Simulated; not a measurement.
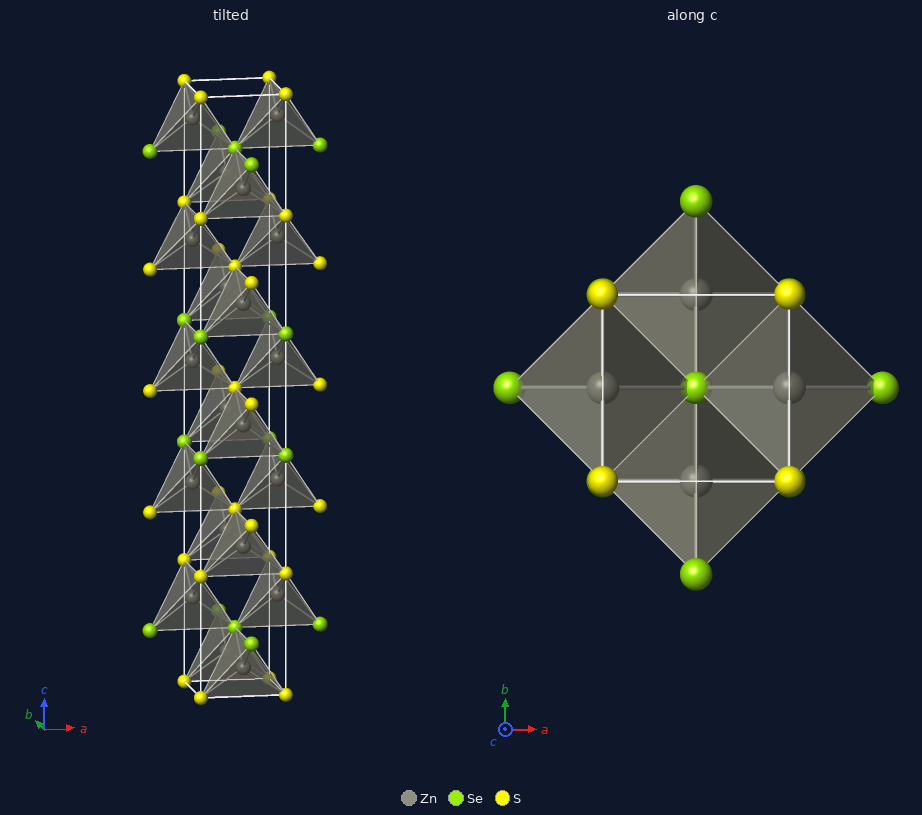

View slightly off an axis and along the c axis, drawn as a polyhedral model. The conventional unit cell is drawn as a box. Some atoms of the next cells are drawn as well.

Zn5Se2S3, space group I-4m2 (No. 119), a = 3.931 Å, b = 3.931 Å, c = 27.790 Å, α = 90.00°, β = 90.00°, γ = 90.00°. The cell started as a structure type filled with these elements by a generator (whether the compound takes this form wasn't checked). Earlier steps of the study, as a rule a relaxation of our own, may have changed the cell and positions, so they can lie some per cent off the listed ones. It was run through an electronic-structure code as a DFT input.

This one geometry was computed with an electronic-structure code (DFT, plane waves, PAW) at three levels of theory: PBEsol, r2SCAN and PBE.

> Which level gives the highest pressure at this volume, and what does that say about its equilibrium volume?

Highest: PBE (0.0 GPa), which points to the largest equilibrium volume. Lowest, with the smallest volume: PBEsol (-3.3 GPa). Levels within 0.5 GPa of each other can't be told apart.

> How does the band gap change with the level of theory?

PBEsol: a gap of 1.44 eV, direct; PBE: a gap of 1.56 eV, direct; r2SCAN: a gap of 2.11 eV, direct.

> Collect the results in a table.

| level | cutoff (eV) | k-mesh of the run's cell | gap (eV) | pressure (GPa) |
| --- | --- | --- | --- | --- |
| PBEsol | 420 | 10×10×10 | 1.44 | -3.3 |
| r2SCAN | 500 | 10×10×10 | 2.11 | -2.2 |
| PBE | 420 | 10×10×10 | 1.56 | 0.0 |

Gaps are taken on the k-mesh, the band path or extra points of each run.

Wall time of the runs with 10 atoms in the input: PBE single point, 4.8 min; PBEsol single point, 5 min; r2SCAN single point, 7.8 min. They ran on 4 threads of Arm Neoverse V2. Launch command: `dft run input.yaml --threads 4 --pin off --max-ram 8192MiB --backend cpu --events-out ev --progress --plain --runs-dir out`. The times give a sense of scale, and aren't a controlled comparison. The hosts were shared, so the times are rough. The program was a development build.
